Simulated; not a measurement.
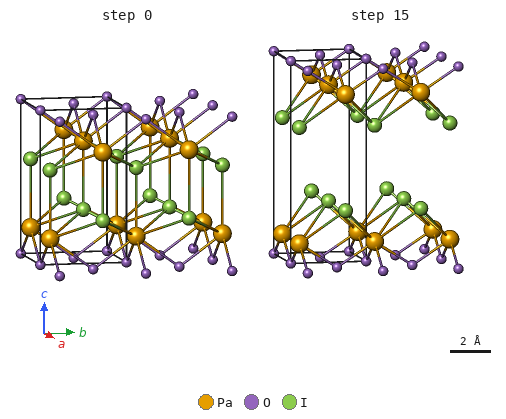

The structure of solid PaIO (built on the PbFCl type) (coarse preliminary run) before (left) and after (right) a relaxation, at one scale.

Style: ball-and-stick. Shown: the cell of the calculation, repeated 2 × 2 × 1 with one cell outlined, slightly off an axis.

Method: DFT PBE, scalar-relativistic, plane waves, PAW.

Input file:
```yaml
crystal:
  lattice:
    - [4.5154308924, 0.0, 0.0]
    - [0.0, 4.5154308924, 0.0]
    - [0.0, 0.0, 7.9607815685]
  atoms:
    - { symbol: Pa, position: [0.5, 0.0, 0.2058], spin: 1.63 }
    - { symbol: Pa, position: [0.0, 0.5, 0.7942], spin: 1.63 }
    - { symbol: O, position: [0.0, 0.0, 0.0] }
    - { symbol: O, position: [0.5, 0.5, 0.0] }
    - { symbol: I, position: [0.5, 0.0, 0.6497] }
    - { symbol: I, position: [0.0, 0.5, 0.3503] }
basis:
  ecutwfc: 420
  ecutrho_ratio: 4
kpoints:
  mp_grid: { grid: [4, 4, 4] }
hamiltonian:
  xc: pbe
scf:
  occupations: { method: gaussian, width: 0.05 }
  lower_state_search: "off"
output:
  forces: true
  stress: true
  eigenvalues: true
  populations: true
magnetization:
  spin_polarized: true
relax:
  f_tol: 0.04
  max_steps: 40
  cell: { stress_tol: 0.4, fix: [volume] }
checkpoint:
  read: start.run
  write: ck
  compress: false
  write_wavefunctions: false
  write_every: 100000
```

Summarise the run.

Answer. Over 13 accepted moves (15 points after the start) the energy falls by 790 meV per atom. Largest force component: 4.5 eV/Å at the start, 0.016 eV/Å at the end. Pressure: −13.88 GPa at the start and −0.20 GPa at the end. The SCF was repeated twice at an unchanged geometry on a basis and grid sized afresh for the cell, which shifted the energy by 36.6 meV per atom at most. The largest moves relative to the cell, 0.88 Å, are those of Pa1 and Pa2. Pa1 goes along −c. By element the largest moves are Pa 0.88 Å, I 0.48 Å. O stays in place. The drawn cell changes at constant volume: a = b 4.515 → 3.944 Å (−12.6 %), c 7.961 → 10.432 Å (+31.0 %). Some distances before and after: Pa1–I5 3.534 → 5.990 Å, Pa1–O3 2.790 → 2.347 Å, Pa1–I6 3.394 → 3.374 Å. Bonds break: Pa1–I5 (3.53 → 5.99 Å), Pa2–I6 (3.53 → 5.99 Å). Among the angles between lasting bonds that change: Pa2–I5–Pa2 140.4° → 111.5°, Pa2–I5–Pa2 83.4° → 71.5°, Pa1–O3–Pa1 108.1° → 114.4°. The space group stays P4/nmm (No. 129). The run took about 15 core-minutes on a shared host.
